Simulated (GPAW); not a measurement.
# Where the electrons go in GaAs

GaAs (space group F4̄3m, No. 216), a = 5.771 Å. Plotted is the PBE density from GPAW (a 450 eV cutoff and 6 × 6 × 6 k-points) minus the superposed densities of free spherical atoms, in a plane that holds the shortest As–Ga distance. The cell and the atoms were relaxed with PBE first. Orange marks more electrons than in the free atoms, purple fewer; grey discs hide the 0.65 Å about each nucleus in or near the plane.

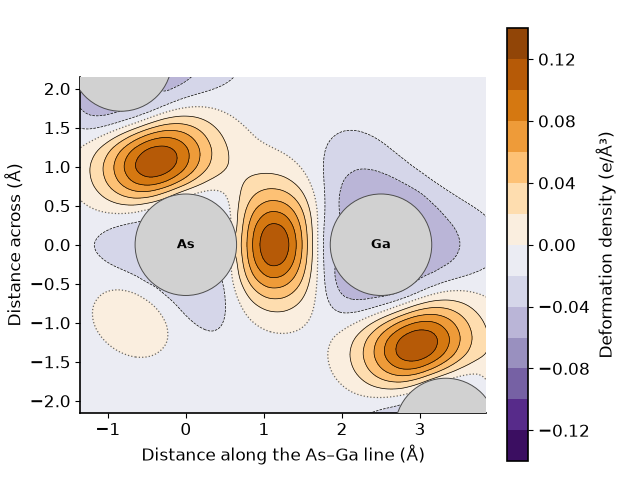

As and Ga are 2.50 Å apart, and the deformation density between them is highest about halfway, at 0.123 e/Å³. This pile-up between the nuclei is the sign of a covalent bond. Summed over the region nearest to each atom, the charges are As −0.15 e and Ga +0.15 e (positive: electrons lost). Charges counted in this way are much smaller than oxidation numbers. In the whole cell, more than half an ångström from the nuclei, the deformation density runs from −0.055 to 0.125 e/Å³.

Values given without a source come from calculations.

The run (GPAW, SCF and density, PBE, GaAs, 2 atoms, k-mesh 6×6×6, cutoff 450 eV) took 11 s on 4 MPI ranks of Intel Xeon at 2.50GHz (Skylake/Cascade Lake), shared host.
